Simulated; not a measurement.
# Br on Mg(0001), hcp start, 2x2 cell: work function, bands and core levels

Wanted: core-level shifts and unfolded surface bands for Br on Mg(0001), hcp start, 2x2 cell.

Main program and level: unnamed code; DFT, PBE, plane-wave PAW, default files, scalar-relativistic.

## 1. Starting point

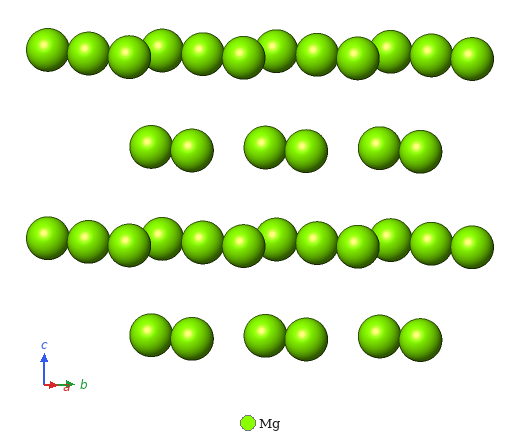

The cell as given, from the side, with the c axis up (magnesium green). 2×3×1 cells are drawn. Some periodic images of atoms are drawn too.

The cell holds 4 atoms: 4 Mg. Cell: a = 3.190 Å, b = 3.190 Å, c = 22.785 Å, α = 90.0°, β = 90.0°, γ = 60.0°. It derives from Mg. Vacuum lies along c.

## 2. The clean face

The clean face is the reference for what the added atoms change.

Input file input.yaml:

```yaml
crystal:
  lattice:
    - [3.19, 0.0, 0.0]
    - [1.595, 2.7626210381, 0.0]
    - [0.0, 0.0, 22.785]
  atoms:
    - { symbol: Mg, position: [0.0, 0.0, 0.670836076] }
    - { symbol: Mg, position: [0.666666667, 0.666666667, 0.556945359] }
    - { symbol: Mg, position: [0.0, 0.0, 0.443054641] }
    - { symbol: Mg, position: [0.666666667, 0.666666667, 0.329163924] }
kpoints:
  mp_grid: { grid: [18, 18, 1] }
scf:
  occupations: { method: fermi_dirac, width: 0.05 }
  n_extra_bands: 12
hamiltonian:
  xc: pbe
  pseudopotentials: { kind: paw }
output:
  forces: true
  write_potential: true
  volumetric_format: []
  dos:
    projected: true
    de: 0.05
    e_range: [-30, 12]
    method: { smearing: { sigma: 0.1, scheme: gaussian } }
efield:
  axis: 3
  dipole_correction: true
relax:
  f_tol: 0.03
  max_steps: 50
  constraints: [{ sites: [2, 3] }]
```

Command:

```bash
dft run input.yaml --threads 8 --pin off --max-ram 20480MiB --backend cpu --events-out ev --progress --plain --runs-dir out
```

Numbers of over 12 decimals in the logs are rounded to 6 here.

The program printed:

```text
scf.n_extra_bands = 12 over 20 filled bands (N_el = 40.0): the run solves 32 bands
Engine: dft, aarch64-unknown-linux-gnu
Pseudopotentials: kind: paw
Pseudopotential: Mg, paw, valence charge 10, recommended cutoff 420 eV (normal), Mg.paw
Functional definition: PBE
  parameter kappa = 0.804
  parameter beta = 0.066725
  exchange = pbe_x(kappa = kappa, mu = beta*pi^2/3)
  correlation = pbe_c(beta = beta)
Crystal: 4 atoms, lattice volume = 200.799 Å³
Basis set: ecut = 420 eV, 3977 PW (Γ), exchange–correlation on 48×48×320 points (8 copies of the dense FFT grid, shifted against one another)
Bands: 32, of which v1, the nominal top of the filled ones, is band 20 counted from 1 (19 counted from 0)
Symmetry: 6 space group operations
k-points: 37 of 324 (time reversal used)
Non-local potential: Mg, projectors of the file, l = 0: 3, l = 1: 2, l = 2: 1
PAW form: soft (Blöchl's): semilocal exchange-correlation on the pseudo side does not see the compensation charge
PAW one-centre angular grid: Mg, 110 points (default); XC on 64 Gauss nodes
Initial density: superposition of atomic densities (neutral atoms: chi_scale 0, normalization atom), corrected by the library's trained network
Initial wavefunctions: pseudopotential atomic-orbital guess
Functional: x = pbe(κ = 0.804, μ = 0.219515), c = pbe(β = 0.066725)
SCF iter   1: F=—  HF=-7694.609255 eV  |F-HF|=—  |Δ(HF+E_count)|=         —  Δρ=7.13e-4  dr2=4.73e-3  ethr=1.77e-3  p=0.000 e·Å  D=2.50e-14 V/Å  ΔV_dip=-0.00 eV  dr2_dipole=4.46e-8  V_vac-E_F(+/−)=3.83/3.83 eV  ⟨swp⟩=6.4  Hψ=6165  notcnv=0  defer=62
efield: sawtooth ramp at fractional position 0.9500 (placed from the atoms, in the widest stretch of the axis that holds none; the zero of the levels goes with the place), width 0.1000; the density the first Hamiltonian is built on has a dipole p = 0.000 e·Å; the dipole correction subtracts the counter field D = 2.50e-14 V/Å, which shifts the + side's vacuum level by -0.00 eV against the − side's; the planar-averaged density in the ramp window peaks in size at 5.0e-5 e/Å³
preconditioner: auto → LDOS  [metal: Δε(μ)=0.086 eV  Ē_g=7.186 eV  σ=0.050 eV  W_gap=0.35  n_scr=14 (ndim 8)  ℏωp=7.4 eV  f_vac=0.481  D(μ)=1.95/eV (n_scr^D=8)  β→1.0]
SCF iter   2: F=—  HF=-7694.609484 eV  |F-HF|=—  |Δ(HF+E_count)|=   2.28e-4  Δρ=2.75e-4  dr2=3.71e-4  ethr=1.18e-5  p=-0.000 e·Å  D=-3.93e-6 V/Å  ΔV_dip=0.00 eV  dr2_dipole=2.84e-8  V_vac-E_F(+/−)=3.79/3.79 eV  ⟨swp⟩=2.0  Hψ=1850  notcnv=0  defer=164
SCF iter   3: F=—  HF=-7694.609467 eV  |F-HF|=—  |Δ(HF+E_count)|=   1.61e-5  Δρ=1.05e-4  dr2=5.28e-5  ethr=9.26e-7  p=0.000 e·Å  D=2.16e-7 V/Å  ΔV_dip=-0.00 eV  dr2_dipole=3.48e-9  V_vac-E_F(+/−)=3.77/3.77 eV  ⟨swp⟩=3.0  Hψ=1891  notcnv=0  defer=164
iter 4 did not close the SCF: its close was put off for the readings that it lacked (scf_convergence_deferred on its scf_iter line)
SCF iter   4: F=-7694.609465 eV  HF=-7694.609464 eV  |F-HF|=4.17e-7  |Δ(HF+E_count)|=   3.18e-6  Δρ=1.62e-5  dr2=1.03e-6  ethr=1.32e-7  p=0.000 e·Å  D=8.22e-7 V/Å  ΔV_dip=-0.00 eV  dr2_dipole=2.45e-10  V_vac-E_F(+/−)=3.76/3.76 eV  ⟨swp⟩=3.0  Hψ=1864  notcnv=0  defer=164
iter 5 did not close the SCF: its close was put off for the readings that it lacked (scf_convergence_deferred on its scf_iter line)
SCF iter   5: F=-7694.609465 eV  HF=-7694.609465 eV  |F-HF|=2.46e-8  |Δ(HF+E_count)|=   7.02e-7  Δρ=4.33e-6  dr2=6.75e-8  ethr=2.57e-9  p=0.000 e·Å  D=1.82e-7 V/Å  ΔV_dip=-0.00 eV  dr2_dipole=3.57e-12  V_vac-E_F(+/−)=3.76/3.76 eV  ⟨swp⟩=2.1  Hψ=1616  notcnv=0  defer=164
SCF iter   6: F=-7694.609465 eV  HF=-7694.609465 eV  |F-HF|=2.17e-9  |Δ(HF+E_count)|=  9.82e-11  Δρ=1.92e-6  dr2=4.50e-9  ethr=1.69e-10  p=-0.000 e·Å  D=-1.12e-8 V/Å  ΔV_dip=0.00 eV  dr2_dipole=1.85e-12  V_vac-E_F(+/−)=3.76/3.76 eV  ⟨swp⟩=11.4  Hψ=7279  notcnv=0
SCF 1 converged in 6 iterations: F = -7694.609465 eV  dr2 = 4.50e-9
  greatest PAW one-centre occupation: 1.000 electrons in one spin orbital (limit 2), on the Mg atom at site 1 (counted from 0), in its partial waves of l = 0
relax step   1: F+E_penalty+E_count = -7694.60946500 eV  Δ(F+E_penalty+E_count) = +0.000e0 eV  max|allowed force component| = 4.974e-2 eV/Å  Δτ_max = 0.0000 Å  (6 SCF iters, dr2 threshold 2.25e-5 eV, accepted)
Initial density: handed on by an earlier stage of this run
Initial wavefunctions: those handed on with the density
iter 1 solved again at ethr=6.86e-6 eV; its pass at ethr=3.10e-3 eV (dr2=2.74e-3 eV) is discarded
SCF iter   1: F=—  HF=-7694.610398 eV  |F-HF|=—  |Δ(HF+E_count)|=         —  Δρ=2.56e-4  dr2=9.58e-4  ethr=6.86e-6  p=0.000 e·Å  D=2.34e-7 V/Å  ΔV_dip=-0.00 eV  dr2_dipole=1.75e-5  V_vac-E_F(+/−)=3.76/3.76 eV  ⟨swp⟩=2.4  Hψ=3967  notcnv=0  defer=173
efield: sawtooth ramp at fractional position 0.9500 (handed on by an earlier solve), width 0.1000; the density the first Hamiltonian is built on has a dipole p = 0.000 e·Å; the dipole correction subtracts the counter field D = 2.34e-7 V/Å, which shifts the + side's vacuum level by -0.00 eV against the − side's; the planar-averaged density in the ramp window peaks in size at 6.9e-6 e/Å³
preconditioner: auto → LDOS  [metal: Δε(μ)=0.022 eV  Ē_g=7.142 eV  σ=0.050 eV  W_gap=0.11  n_scr=14 (ndim 8)  ℏωp=7.4 eV  f_vac=0.478  D(μ)=2.05/eV (n_scr^D=8)  β→1.0]
SCF iter   2: F=—  HF=-7694.610327 eV  |F-HF|=—  |Δ(HF+E_count)|=   7.11e-5  Δρ=9.33e-5  dr2=1.14e-4  ethr=2.39e-6  p=-0.000 e·Å  D=-1.40e-4 V/Å  ΔV_dip=0.00 eV  dr2_dipole=2.04e-5  V_vac-E_F(+/−)=3.76/3.76 eV  ⟨swp⟩=1.8  Hψ=1146  notcnv=0  defer=173
SCF iter   3: F=—  HF=-7694.610326 eV  |F-HF|=—  |Δ(HF+E_count)|=   1.20e-6  Δρ=2.59e-5  dr2=5.72e-6  ethr=2.86e-7  p=0.000 e·Å  D=5.43e-5 V/Å  ΔV_dip=-0.00 eV  dr2_dipole=2.21e-8  V_vac-E_F(+/−)=3.76/3.76 eV  ⟨swp⟩=2.0  Hψ=1203  notcnv=0  defer=173
SCF iter   4: F=—  HF=-7694.610326 eV  |F-HF|=—  |Δ(HF+E_count)|=   4.01e-7  Δρ=5.63e-6  dr2=2.48e-7  ethr=1.43e-8  p=0.000 e·Å  D=1.01e-4 V/Å  ΔV_dip=-0.00 eV  dr2_dipole=2.37e-9  V_vac-E_F(+/−)=3.76/3.76 eV  ⟨swp⟩=2.0  Hψ=1154  notcnv=0  defer=173
SCF iter   5: F=-7694.610326 eV  HF=-7694.610326 eV  |F-HF|=3.82e-9  |Δ(HF+E_count)|=   4.16e-8  Δρ=1.44e-6  dr2=7.47e-9  ethr=2.50e-10  p=0.000 e·Å  D=1.30e-4 V/Å  ΔV_dip=-0.00 eV  dr2_dipole=9.57e-10  V_vac-E_F(+/−)=3.76/3.76 eV  ⟨swp⟩=13.9  Hψ=7284  notcnv=0
SCF 2 converged in 5 iterations: F = -7694.610326 eV  dr2 = 7.47e-9
  greatest PAW one-centre occupation: 1.000 electrons in one spin orbital (limit 2), on the Mg atom at site 2 (counted from 0), in its partial waves of l = 0
relax step   2: F+E_penalty+E_count = -7694.61032568 eV  Δ(F+E_penalty+E_count) = -8.607e-4 eV  max|allowed force component| = 1.373e-2 eV/Å  Δτ_max = 0.0300 Å  (5 SCF iters, accepted)
NSCF: frozen V_eff on 37 k-points
the band table was solved once a step of the walk had ended and its energy, with any forces and stress, was formed, with the checks that follow a solve (6766 applications of the Hamiltonian). They found nothing against the state; the energy, forces and stress were not computed again (output.eigenvalues in the input reference)
WARN: The output density's exchange-correlation potential varies sharply where the density is thin. Do not read a vacuum level from v_tot or v_xc, or from such a field of the output density. On a cell that repeats whose density bears no net charge and no dipole along the vacuum's axis use v_es (v_loc + v_h of the components); under efield.dipole_correction with no amplitude use v_es + v_field, which holds any externa [...]
SCF converged after 5 iterations
Free energy (F): -7694.610326 eV
Harris-Foulkes:  -7694.610326 eV  (|F-HF|=3.82e-9)
Internal energy: -7694.593863 eV  (E = F + TS)
E sigma→0 (E₀):  -7694.602094 eV
Entropy (-TS):   -0.016463 eV (-4.116 meV/atom)
Fermi energy:    0.592899 eV
Dipole field:    D = 0.000172 V/Å  (p = 0.000190 e·Å, saw-weighted, corrected)
Work function:   Φ+ = 3.7569 eV   Φ− = 3.7608 eV
Levels:          The Fermi level and band energies are counted from a zero that moves with the ramp; work functions are not
--- Per-component energies (eV) ---
  E_band       = -1631.482532
  E_kinetic    = 297.877345
  E_local      = -25631.497571  (includes V_loc(G=0)·N_el)
  E_nonlocal   = 383.031332
  E_hartree    = 11788.987731
  E_xc         = -112.358809
  E_vxc        = -144.879235  (∫ρ·V_xc dr)
  E_paw        = -1170.506755  (= ΣΔE_a)
  E_vpaw       = -113.982695  (= ΣTr[D̂ρ^β])
  E_aug_tail   = -0.000014  (compensation charges beyond the density's cutoff)
  E_efield     = 0.000000  (sawtooth field / dipole correction)
  E_vefield    = -0.000057  (∫n·V_field dr)
  E_ewald      = 6749.872877
  E_smearing   = -0.016463  (= −TS)
  E_closure    = -0.000000  (closes the sum)
  Σ components = -7694.610326   (vs F -7694.610326, Δ=0.00e0)
--- Forces (eV/Å), atoms counted from 1 ---
  atom   1  Mg     0.00000000    -0.00000000     0.01373073
  atom   2  Mg    -0.00000000     0.00000000    -0.01101555
  atom   3  Mg     0.00000000    -0.00000000     0.04485270
  atom   4  Mg    -0.00000000     0.00000000    -0.04757125
  max |Σ_I F_I| component: 3.38e-6 eV/Å
--- Band table (eV; the first three rows and the last of 37) ---
  k-point 0: bands = [... 16 lower, -6.0067, -5.2160, -3.9274, -2.1723, -0.4125, 1.7848, 3.3578, 4.3668, ... 8 higher]
  k-point 1: bands = [... 16 lower, -5.9456, -5.1553, -3.8673, -2.1125, -0.3558, 1.8422, 3.4164, 4.4257, ... 8 higher]
  k-point 2: bands = [... 16 lower, -5.7626, -4.9735, -3.6872, -1.9334, -0.1855, 2.0136, 3.5914, 4.6018, ... 8 higher]
  k-point 36: bands = [... 16 lower, 0.2973, 0.3234, 0.3321, 1.0002, 1.0056, 1.0143, 2.1722, 2.8225, ... 8 higher]
--- Relaxed structure (2 steps of the walk, 2 accepted, 0 SCFs on fresh bases) ---
  F+E_penalty+E_count = -7694.61032568 eV   max|allowed force component| = 1.373e-2 eV/Å
  atoms:
    - { symbol: Mg, position: [0, 0.0, 0.672154] }
    - { symbol: Mg, position: [0.666667, 0.666667, 0.557087] }
    - { symbol: Mg, position: [0.0, 0.0, 0.443054641] }
    - { symbol: Mg, position: [0.666667, 0.666667, 0.329163924] }
```

Run time: 3.5 s. Hardware: 8 threads of Arm Neoverse V2, shared host; peak memory 0.69 GiB; 26 s of CPU time.

Relaxation path:

```tsv
step	energy less that of the first step (eV)	largest force component (eV/Å)
1	0.0000	0.0497
2	-0.0009	0.0137
```

The run keeps the 6 symmetry operations that it works with, so distortions that break them were not tested.

The atoms that moved most (Å):

```tsv
atom	dx	dy	dz	length
Mg1	0.000	0.000	0.030	0.030
```

Final coordinates:

```cif
data_structure
_symmetry_space_group_name_H-M 'P 1'
_symmetry_Int_Tables_number 1
_cell_length_a 3.1900
_cell_length_b 3.1900
_cell_length_c 22.7850
_cell_angle_alpha 90.000
_cell_angle_beta 90.000
_cell_angle_gamma 60.000
_cell_volume 200.80
loop_
_atom_site_label
_atom_site_type_symbol
_atom_site_fract_x
_atom_site_fract_y
_atom_site_fract_z
_atom_site_occupancy
Mg1 Mg 0.00000 0.00000 0.67215 1
Mg2 Mg 0.66667 0.66667 0.55709 1
Mg3 Mg 0.00000 0.00000 0.44305 1
Mg4 Mg 0.66667 0.66667 0.32916 1
```

Numbers from this step:

| Property | Result |
| --- | --- |
| free energy | -7694.6103 eV |
| energy at zero smearing | -7694.6021 eV |
| smearing term TS | 0.01646 eV |
| Fermi energy | 0.5929 eV |
| symmetry operations | 6 |
| zero of energy | Fermi level |
| share of occupied states in no projected shell | 0.2668 of the occupied states in the window |
| DOS at the Fermi level | 2.031 states/eV/cell |
| work function, upper face | 3.757 eV |
| work function, lower face | 3.760 eV |

The DOS has structure finer than the step of the table below, so its rows give means over 0.5 eV, whole bins alone (the curve runs from -8.32 to 6.17 eV). Peaks (eV: height): total 2.27: 3.33, 2.67: 3.45, 3.38: 3.25, 4.17: 5.11, 4.47: 4.22, 4.78: 3.36, 5.38: 4.76; Mg 3s -4.33: 1.24, -3.62: 1.46, -2.83: 1.64, -2.02: 1.58, -1.62: 1.38, -1.23: 1.35, 0.88: 0.983; Mg 3p* 2.67: 3.15, 3.38: 2.97, 4.17: 4.78, 4.47: 4.08, 4.78: 3.26, 5.38: 4.57, 5.97: 4.23.

* holds the states left over by the projection beside any projected weight of its own. The DOS by E, zero at the Fermi level; means over each step; values in states/eV/cell:

```tsv
E (eV)	total	Mg 3s	Mg 3p*
-7.5	0	0	0
-7.0	0.00147	0.00146	5.5e-6
-6.5	0.253	0.252	0.00102
-6.0	0.439	0.436	0.00288
-5.5	0.739	0.730	0.00912
-5.0	0.735	0.723	0.0129
-4.5	0.942	0.912	0.0296
-4.0	1.06	1.01	0.0487
-3.5	1.23	1.15	0.0828
-3.0	1.26	1.12	0.133
-2.5	1.33	1.15	0.173
-2.0	1.63	1.30	0.332
-1.5	1.50	1.05	0.446
-1.0	1.93	0.987	0.941
-0.5	1.94	0.613	1.33
0.0	1.90	0.536	1.36
0.5	1.56	0.465	1.10
1.0	2.16	0.725	1.44
1.5	2.29	0.406	1.89
2.0	2.36	0.378	1.98
2.5	2.73	0.342	2.39
3.0	2.14	0.204	1.94
3.5	2.88	0.245	2.64
4.0	3.36	0.218	3.14
4.5	3.54	0.134	3.41
5.0	2.81	0.0767	2.73
5.5	3.78	0.159	3.62
```

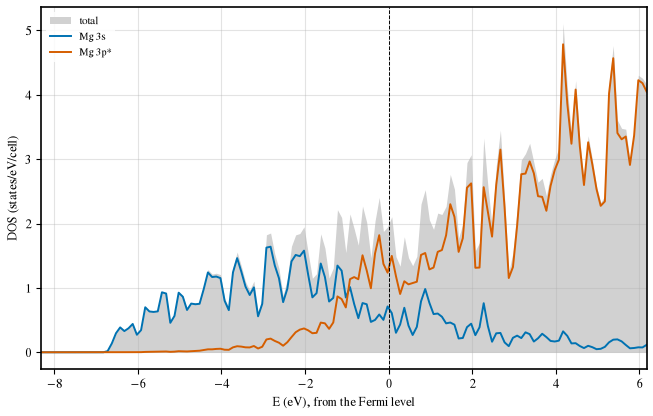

DOS against E.

This run's widths, added to any smearing of the DOS itself: Gaussian 0.35 eV, Lorentzian 0.1 eV plus 0.05 an eV of depth. Table of intensity by binding energy, zero at the Fermi level; values in % of the maximum within 13 eV:

```tsv
binding energy (eV)	21.2 eV	40.8 eV	100 eV	1486.7 eV	5414.7 eV
-1	1.65	1.89	1.96	1.61	1.58
0	29.2	42.2	45.4	27.1	25.5
1	77.9	91.2	94.7	75.8	74.1
2	96.3	96.9	97.2	96.2	96.1
3	83.4	81.6	80.8	83.6	83.9
4	75.9	72.9	71.9	76.3	76.7
5	54.0	49.1	49.1	55.0	55.5
6	31.4	27.0	27.5	32.4	32.8
7	5.48	4.73	4.82	5.65	5.72
8	1.54	1.39	1.40	1.57	1.58
```

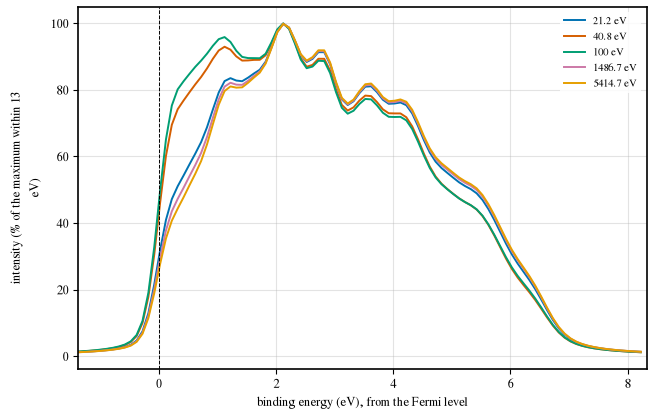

Intensity, plotted against binding energy.

The planar mean, electrostatic potential oscillates, so the rows of the table below give means over windows of 1 Å about each position, cut where the curve ends. Its maxima inside the range that stand out by 2 % of the span (Å: eV): 8.8: 0.937, 11.4: 0.989, 14.0: 1.01. Its minima: 7.5: -11.8, 10.1: -11.8, 12.7: -11.8, 15.4: -11.8.

From the Fermi level. Table of planar mean, electrostatic potential by z; means over each step:

```tsv
z (Å)	planar mean, electrostatic potential (eV)
0	3.76
1	3.76
2	3.76
3	3.76
4	3.74
5	3.58
6	2.24
7	-5.64
8	-5.54
9	-0.170
10	-8.98
11	-1.23
12	-3.26
13	-7.61
14	0.309
15	-7.57
16	-3.40
17	2.72
18	3.64
19	3.75
20	3.76
21	3.76
22	3.76
```

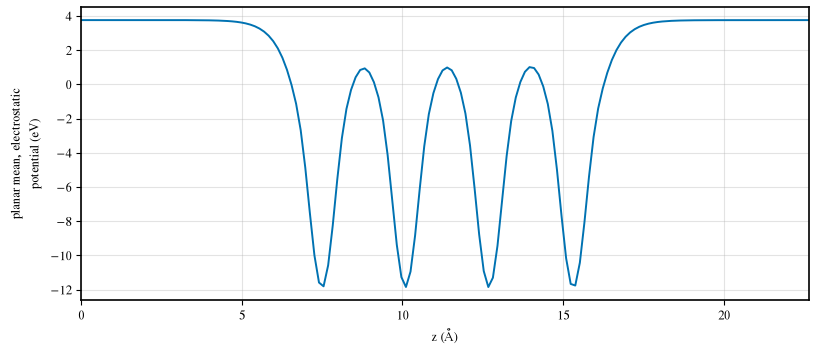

Planar mean, electrostatic potential against z.

The spectra weight each projected shell by its atomic cross section (Dirac–Hartree–Slater) and angular factor, for linear light with the analyser at 0° from the polarisation. Broadening, on top of any smearing of the DOS itself: a Gaussian of 0.35 eV and a Lorentzian of 0.1 eV plus 0.05 times the binding energy (full widths), Fermi edge at 300 K. Each atom is damped by exp[−depth/(λ cos θ)], θ = 45° from the normal, λ from the universal curve. Curves are cut 10 eV under the photon energy, above any shell that the free atom's threshold puts out of reach, or at the lower edge of the window: 8.3 eV at 21.2 eV, 8.3 eV at 40.8 eV, 8.3 eV at 100 eV, 8.3 eV at 1486.7 eV and 8.3 eV at 5414.7 eV. Dipole terms alone, which is rough above 3 keV; no background, satellites or final-state effects.

Share of each shell in the spectrum's area (%), by photon energy:

```tsv
shell	21.2 eV	40.8 eV	100 eV	1486.7 eV	5414.7 eV
Mg 3s	96.8	87.5	85.4	98.4	99.7
Mg 3p*	3.2	12.5	14.6	1.6	0.3
```

Cross sections used, in Mb an electron:

```tsv
shell	21.2 eV	40.8 eV	100 eV	1486.7 eV	5414.7 eV
Mg 3s	0.12	0.085	0.029	1.8e-4	6.3e-6
Mg 3p*	0.039	0.047	0.016	1.3e-5	1.3e-7
```

At the Fermi level the DOS is 2.03 states/eV a cell.

(Continued in part 2 of 4.)

[Logs are printed without paths, hosts, clocks, repeated set-up lines and the standing remarks that a program may print on its own settings, such as how far it seeks lower states.]

[Hosts, paths, dates, database ids (printed as entryN), source tags and the programs' standing remarks are cut or masked in the printed files.]

[Maps of the electrostatic potential energy from the program leave out the sawtooth potential of an applied field or a dipole correction, so their vacuum need not be flat; work functions include it.]
